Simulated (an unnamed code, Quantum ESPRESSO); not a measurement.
# 1T-CdCl2, 1 layer: the gap on the mesh at a withheld member of a series

Method. Quantum ESPRESSO 7.5, PBE, SG15 norm-conserving. Cell and atoms are relaxed under PBE (GBRV files) and held. Screened hybrids with norm-conserving files, screening 0.106 per bohr, fixed occupations, a 9×9×1 mesh with exchange on 3×3×1 q points. Levels count from the potential in the middle of the vacuum. The series steps the share of short-range exact exchange (0.25 is HSE06, 0 is PBE).

```tsv
share of short-range exact exchange	gap on the mesh (eV)
0	3.900
0.1	4.378
0.15	4.622
0.2	4.870
0.3	5.378
0.4	5.898
```

**Question.** What is the gap on the mesh at 0.25?

By hand: The rows at 0.2 and 0.3 give a slope of (5.378 − (4.870))/(0.3 − (0.2)) = 5.08, so a straight line gives 5.124 eV. A parabola through these and the row at 0.15 gives 5.122 eV.

What the calculation gave: 5.122 eV. The line misses by +0.002 and the parabola by 0.000 eV. Both misses are under 5 % of the step from the nearer row.

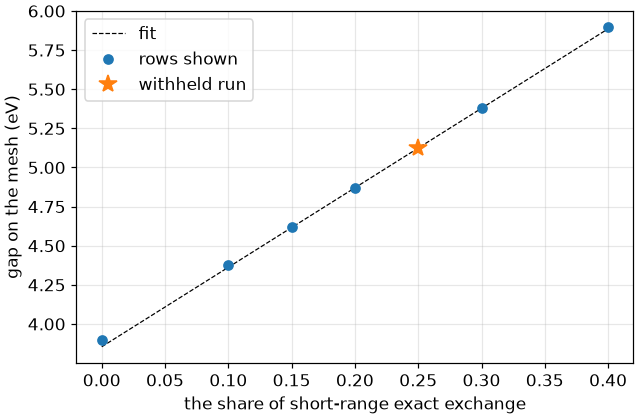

The rows shown, the fit and the withheld run.

Caveats: Gaps are those of the mesh; no spin-orbit coupling; the q mesh was not tested; the geometry stays that of PBE.

Wall times in the study that this comes from, which may hold more runs than are used here (CdCl2, 3 atoms), all on 4 MPI ranks of Arm Neoverse V1, shared host:

| program | run | level | k-mesh | cutoff | runs | wall time |
| --- | --- | --- | --- | --- | --- | --- |
| Quantum ESPRESSO's pw.x | SCF | PBE | 9×9×1 | 60 Ry | 1 | 16 s |
| Quantum ESPRESSO's pp.x | post-processing | PBE | – | – | 1 | 0.76 s |
| Quantum ESPRESSO's pw.x | SCF | screened hybrid | 9×9×1 | 60 Ry | 5 | 70 s to 1.7 min each |
| Quantum ESPRESSO's pp.x | post-processing | screened hybrid | – | – | 5 | 0.78 to 0.85 s each |
| Quantum ESPRESSO's pw.x | SCF | HSE06 | 9×9×1 | 60 Ry | 1 | 86 s |
| Quantum ESPRESSO's pp.x | post-processing | HSE06 | – | – | 1 | 0.79 s |

Each time is that of one step. Some steps read the files of earlier runs, which need not all be listed here.

[Logs are printed without paths, hosts, clocks, repeated set-up lines and the standing remarks that a program may print on its own settings, such as how far it seeks lower states.]
